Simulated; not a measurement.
Geometry relaxation of SnH₂ClO₂ (part 1 of 2)

- system: SnH₂ClO₂, multiplicity 2, SMILES [OH][Sn]([OH])[Cl]
- method: HF/STO-3G, UHF

The geometry comes from this level: PBE0-D4/def2-TZVP. Figures and captions count atoms from 1; the log counts them from 0 in places.

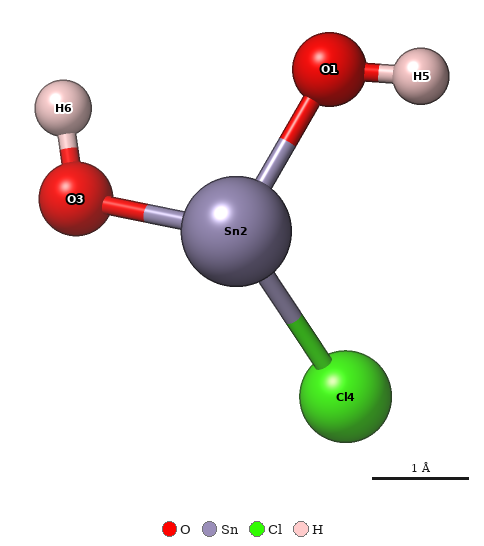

*The input geometry (ball-and-stick view, seen at a tilt; atoms are numbered from 1 in the order of the input). Sticks mark near contacts.*

Bond lengths as drawn: Cl–Sn 2.35 Å, H–O 0.96 Å and O–Sn 1.96 to 1.97 Å.

### The input
```yaml
crystal:
  periodic: [false, false, false]
  atoms:
    - {symbol: O, position_ang: [-0.447400, 1.400500, -0.158300]}
    - {symbol: Sn, position_ang: [0.371800, -0.318200, -0.659700]}
    - {symbol: O, position_ang: [1.256500, -0.847900, 1.007700]}
    - {symbol: Cl, position_ang: [-1.328200, -1.877100, -1.106600]}
    - {symbol: H, position_ang: [-1.182700, 1.666400, -0.718500]}
    - {symbol: H, position_ang: [1.372100, -0.087800, 1.589200]}
basis:
  gaussian:
    orbitals: STO-3G
magnetization:
  spin_polarized: true
  initial_magnetization: 1
hamiltonian:
  xc: hf
relax:
  f_tol: 0.002
output: {orbitals: {seedname: orbitals}}
```

Machine: 1 thread of Arm Neoverse V2, 24 GiB of memory available, shared host.

Command:
```bash
dft run in.yaml --threads 1 --pin off --max-ram 3480MiB --events-out events.jsonl --progress --plain --runs-dir runs
```

### What the program printed
```
The last accepted step is kept in runs//last_step.txt (removed where the run ends without a failure and the disk answers)
Functional definition: HF
  name "HF"
  exchange = exact_x
  correlation = 0
683 factors; integrals over basis functions are off by at most 1.0e-5 eV
mean field evaluation 1: about -178687.7045 eV, gradient 2.0e1 eV
mean field evaluation 2: about -178687.7990 eV, gradient 2.0e1 eV
mean field evaluation 4: about -178691.1894 eV, gradient 1.5e0 eV
mean field evaluation 8: about -178691.2402 eV, gradient 1.5e-3 eV
mean field -178691.23545516 eV, -6566.7817817075 hartree, gradient 2.3e-5 eV, S^2 0.759345; 0 other end points of the search recorded, 0 dependent functions left out
the calculation of the forces begins
reference -178691.23545516 eV, -6566.7817817075 hartree; 43, 42 occupied and 5, 6 virtual orbitals, 683 factors
relax step   1: F+E_penalty+E_count = -178691.23545516 eV  Δ(F+E_penalty+E_count) = +0.000e0 eV  max|allowed force component| = 1.682e0 eV/Å  Δτ_max = 0.0000 Å  (41 SCF iters, accepted)
these checks for a lower state are left out or cut short: starts, cluster_reference, orbital_swaps, neighbouring_geometries, increment
683 factors; integrals over basis functions are off by at most 1.2e-5 eV
mean field evaluation 16: about -178691.2309 eV, gradient 3.5e-3 eV
mean field -178691.35126470 eV, -6566.7860376295 hartree, gradient 2.5e-5 eV, S^2 0.760213; 0 other end points of the search recorded, 0 dependent functions left out
[... from here on the field's lines of each further geometry are left out, up to the last ...]
relax step   2: F+E_penalty+E_count = -178691.35126470 eV  Δ(F+E_penalty+E_count) = -1.158e-1 eV  max|allowed force component| = 5.090e-1 eV/Å  Δτ_max = 0.1788 Å  (37 SCF iters, accepted)
relax step   3: F+E_penalty+E_count = -178691.37789081 eV  Δ(F+E_penalty+E_count) = -2.663e-2 eV  max|allowed force component| = 1.162e-1 eV/Å  Δτ_max = 0.0672 Å  (42 SCF iters, accepted)
relax step   4: F+E_penalty+E_count = -178691.37937641 eV  Δ(F+E_penalty+E_count) = -1.486e-3 eV  max|allowed force component| = 9.453e-2 eV/Å  Δτ_max = 0.0215 Å  (31 SCF iters, accepted)
relax step   5: F+E_penalty+E_count = -178691.38043687 eV  Δ(F+E_penalty+E_count) = -1.060e-3 eV  max|allowed force component| = 1.199e-1 eV/Å  Δτ_max = 0.0365 Å  (30 SCF iters, accepted)
relax step   6: F+E_penalty+E_count = -178691.38093715 eV  Δ(F+E_penalty+E_count) = -5.003e-4 eV  max|allowed force component| = 8.651e-2 eV/Å  Δτ_max = 0.0182 Å  (31 SCF iters, accepted)
relax step   7: F+E_penalty+E_count = -178691.38123127 eV  Δ(F+E_penalty+E_count) = -2.941e-4 eV  max|allowed force component| = 1.881e-2 eV/Å  Δτ_max = 0.0168 Å  (31 SCF iters, accepted)
relax step   8: F+E_penalty+E_count = -178691.38126817 eV  Δ(F+E_penalty+E_count) = -3.690e-5 eV  max|allowed force component| = 5.074e-3 eV/Å  Δτ_max = 0.0079 Å  (32 SCF iters, accepted)
relax step   9: F+E_penalty+E_count = -178691.38127417 eV  Δ(F+E_penalty+E_count) = -6.000e-6 eV  max|allowed force component| = 3.673e-3 eV/Å  Δτ_max = 0.0045 Å  (32 SCF iters, accepted)
relax step  10: F+E_penalty+E_count = -178691.38127766 eV  Δ(F+E_penalty+E_count) = -3.493e-6 eV  max|allowed force component| = 5.209e-3 eV/Å  Δτ_max = 0.0035 Å  (33 SCF iters, accepted)
relax step  11: F+E_penalty+E_count = -178691.38128612 eV  Δ(F+E_penalty+E_count) = -8.462e-6 eV  max|allowed force component| = 4.282e-3 eV/Å  Δτ_max = 0.0021 Å  (33 SCF iters, accepted)
relax step  12: F+E_penalty+E_count = -178691.38129957 eV  Δ(F+E_penalty+E_count) = -1.345e-5 eV  max|allowed force component| = 1.638e-3 eV/Å  Δτ_max = 0.0066 Å  (33 SCF iters, accepted)
relax step  13: F+E_penalty+E_count = -178691.38128901 eV  Δ(F+E_penalty+E_count) = +1.056e-5 eV  max|allowed force component| = 5.195e-2 eV/Å  Δτ_max = 0.0234 Å  (31 SCF iters, rejected (line search))
relax step  14: F+E_penalty+E_count = -178691.38131644 eV  Δ(F+E_penalty+E_count) = -1.687e-5 eV  max|allowed force component| = 1.066e-2 eV/Å  Δτ_max = 0.0114 Å  (31 SCF iters, accepted)
relax step  15: F+E_penalty+E_count = -178691.38131947 eV  Δ(F+E_penalty+E_count) = -3.025e-6 eV  max|allowed force component| = 2.818e-2 eV/Å  Δτ_max = 0.0114 Å  (31 SCF iters, accepted)
relax step  16: F+E_penalty+E_count = -178691.38132651 eV  Δ(F+E_penalty+E_count) = -7.042e-6 eV  max|allowed force component| = 1.480e-2 eV/Å  Δτ_max = 0.0010 Å  (33 SCF iters, accepted)
relax step  17: F+E_penalty+E_count = -178691.38133263 eV  Δ(F+E_penalty+E_count) = -6.117e-6 eV  max|allowed force component| = 5.807e-3 eV/Å  Δτ_max = 0.0048 Å  (32 SCF iters, accepted)
relax step  18: F+E_penalty+E_count = -178691.38133567 eV  Δ(F+E_penalty+E_count) = -3.041e-6 eV  max|allowed force component| = 3.008e-3 eV/Å  Δτ_max = 0.0028 Å  (33 SCF iters, accepted)
relax step  19: F+E_penalty+E_count = -178691.38133492 eV  Δ(F+E_penalty+E_count) = +7.440e-7 eV  max|allowed force component| = 1.262e-2 eV/Å  Δτ_max = 0.0098 Å  (31 SCF iters, rejected (line search))
relax step  20: F+E_penalty+E_count = -178691.38133789 eV  Δ(F+E_penalty+E_count) = -2.221e-6 eV  max|allowed force component| = 2.046e-3 eV/Å  Δτ_max = 0.0048 Å  (31 SCF iters, accepted)
relax step  21: F+E_penalty+E_count = -178691.38133828 eV  Δ(F+E_penalty+E_count) = -3.929e-7 eV  max|allowed force component| = 2.645e-3 eV/Å  Δτ_max = 0.0035 Å  (33 SCF iters, accepted)
the calculation of the forces begins
reference -178691.38133842 eV, -6566.7871428185 hartree; 43, 42 occupied and 5, 6 virtual orbitals, 683 factors
relax step  22: F+E_penalty+E_count = -178691.38133842 eV  Δ(F+E_penalty+E_count) = -1.391e-7 eV  max|allowed force component| = 1.024e-3 eV/Å  Δτ_max = 0.0003 Å  (33 SCF iters, accepted)
```

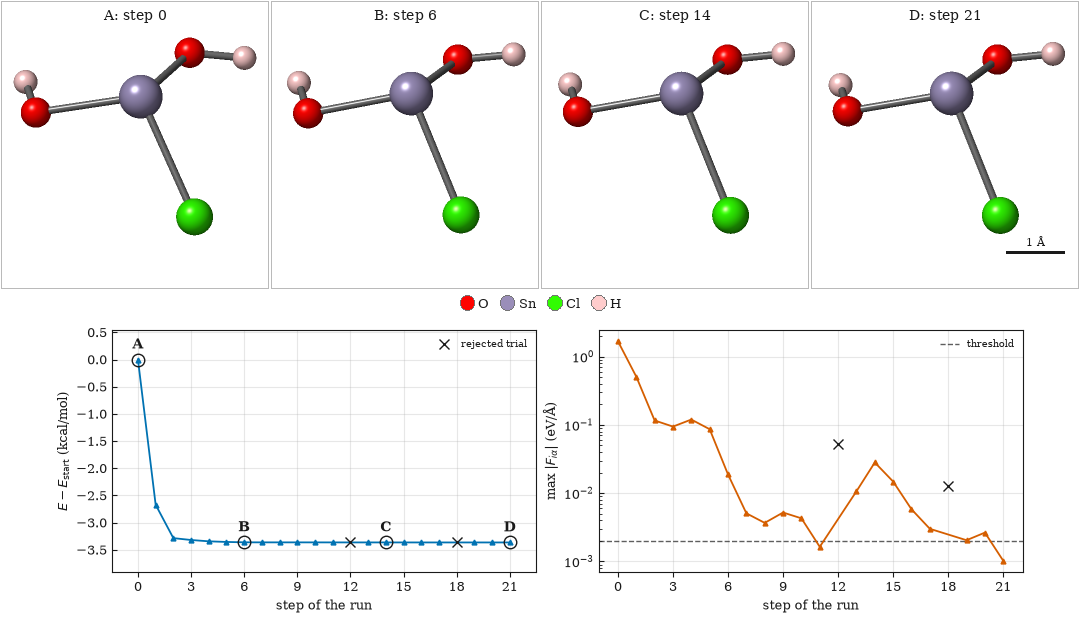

*Frames of the relaxation (ball-and-stick view, seen at a tilt) above the curves, on which the letters mark them (the first geometry is step 0 here and step 1 in the log).*

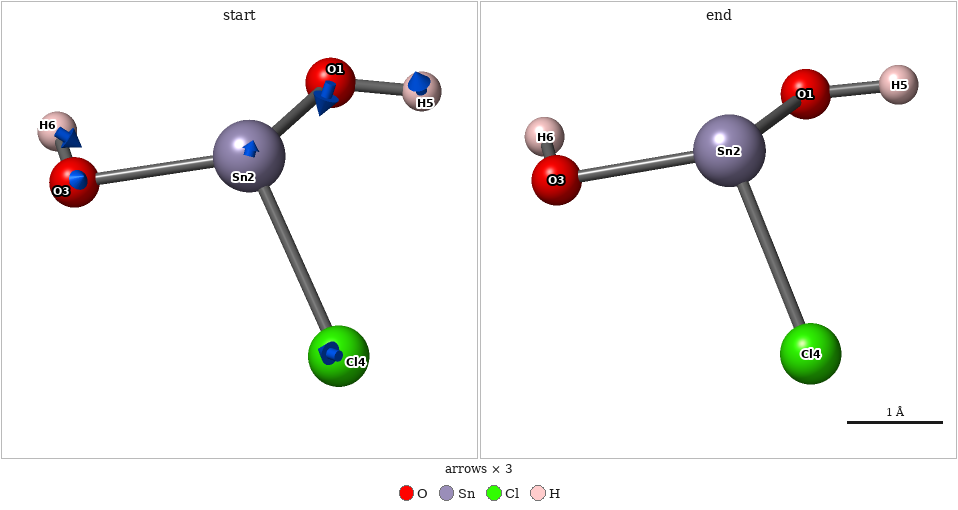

*Before (left) and after (right) the relaxation, at one scale (ball-and-stick view, seen at a tilt). The blue arrows give the displacements, magnified 3 times.*

O1 moves most after the best rigid fit: 0.13 Å. Largest moves by element: O 0.13 Å, Cl 0.11 Å, H 0.10 Å, Sn 0.06 Å. Distances before and after: O1–Sn2 1.969 → 1.922 Å, Sn2–O3 1.960 → 1.927 Å, O3–H6 0.964 → 0.988 Å, O1–H5 0.962 → 0.985 Å. Among the angles that change: O3–Sn2–Cl4 108.0° → 104.1°, O1–Sn2–Cl4 109.1° → 105.2°, Sn2–O3–H6 110.7° → 107.5°. Over 21 geometry steps the energy falls by 3.36 kcal/mol. The largest force component goes from 1.7 to 0.001 eV/Å. The line search rejected the trial steps at points 12, 18 (counted from 0) and went back. (Atoms are counted from 1 in the order of the input.)

```
683 factors; integrals over basis functions are off by at most 1.1e-5 eV
mean field -178691.38133842 eV, -6566.7871428185 hartree, gradient 2.2e-5 eV, S^2 0.758623; 1 other end points of the search recorded, 0 dependent functions left out
the calculation of the forces begins
reference -178691.38133842 eV, -6566.7871428185 hartree; 43, 42 occupied and 5, 6 virtual orbitals, 683 factors
Total energy: -178691.38133842 eV, -6566.7871428185 hartree
Atom 0 at    -0.503846     1.316344    -0.076482 Å, force    -0.000233     0.000421     0.000760 eV/Å
Atom 1 at     0.394178    -0.271733    -0.682281 Å, force     0.001024    -0.000480    -0.000073 eV/Å
Atom 2 at     1.272000    -0.853546     0.931446 Å, force    -0.000038     0.000885     0.000551 eV/Å
Atom 3 at    -1.295700    -1.843332    -1.005659 Å, force    -0.000467    -0.000224    -0.000073 eV/Å
Atom 4 at    -1.096767     1.680202    -0.773396 Å, force    -0.000246     0.000148    -0.000413 eV/Å
Atom 5 at     1.272235    -0.092034     1.560173 Å, force    -0.000039    -0.000751    -0.000752 eV/Å
Dipole moment:     0.512853     0.672807    -0.391986 e Å
```

### Trajectory as extended XYZ (Å, eV, eV/Å), 22 frames, from step=1 to step=22
```
6
Properties=species:S:1:pos:R:3:forces:R:3 step=1 energy=-178691.23545
O    -0.4474    1.4005   -0.1583    1.6823  -1.4218   1.0144
Sn    0.3718   -0.3182   -0.6597   -0.0992   0.9166   0.7789
O     1.2565   -0.8479    1.0077   -0.6737  -1.3592  -1.6327
Cl   -1.3282   -1.8771   -1.1066    0.2178   0.2966   0.2795
H    -1.1827    1.6664   -0.7185   -1.1547   0.1578  -1.1522
H     1.3721   -0.0878    1.5892    0.0275   1.4101   0.7121
6
Properties=species:S:1:pos:R:3:forces:R:3 step=2 energy=-178691.35127
O    -0.4691    1.3260   -0.0848   -0.3601   0.2507  -0.5090
Sn    0.4523   -0.2469   -0.6975   -0.0572  -0.1268   0.0378
O     1.2141   -0.8783    0.9498    0.2004   0.1067   0.1123
Cl   -1.2887   -1.7524   -0.9847   -0.1434  -0.1882  -0.1874
H    -1.1501    1.5736   -0.7655    0.2875   0.0347   0.4279
H     1.2835   -0.0862    1.5364    0.0727  -0.0772   0.1183
6
Properties=species:S:1:pos:R:3:forces:R:3 step=3 energy=-178691.37789
O    -0.4583    1.3505   -0.1079   -0.0408  -0.1083  -0.1162
Sn    0.4198   -0.2711   -0.6783   -0.0496   0.0779   0.1044
O     1.2347   -0.8681    0.9660   -0.0180  -0.0333  -0.0975
Cl   -1.3068   -1.7970   -1.0316    0.0125   0.0127   0.0030
H    -1.1613    1.6046   -0.7528    0.0889  -0.0007   0.0649
H     1.3141   -0.0830    1.5584    0.0070   0.0517   0.0414
6
Properties=species:S:1:pos:R:3:forces:R:3 step=4 energy=-178691.37938
O    -0.4736    1.3396   -0.0990   -0.0466  -0.0497  -0.0945
Sn    0.4134   -0.2723   -0.6736   -0.0308   0.0651   0.0400
O     1.2378   -0.8672    0.9650   -0.0068   0.0081  -0.0166
Cl   -1.3074   -1.8017   -1.0335    0.0061  -0.0073   0.0078
H    -1.1486    1.6188   -0.7628    0.0795  -0.0085   0.0665
H     1.3204   -0.0813    1.5577   -0.0014  -0.0077  -0.0032
```

Cost: the run behind this (6 atoms in its input) took 39 s of wall time on one thread of Arm Neoverse V2. The machine was shared, so the time is rough. The program was a development build.
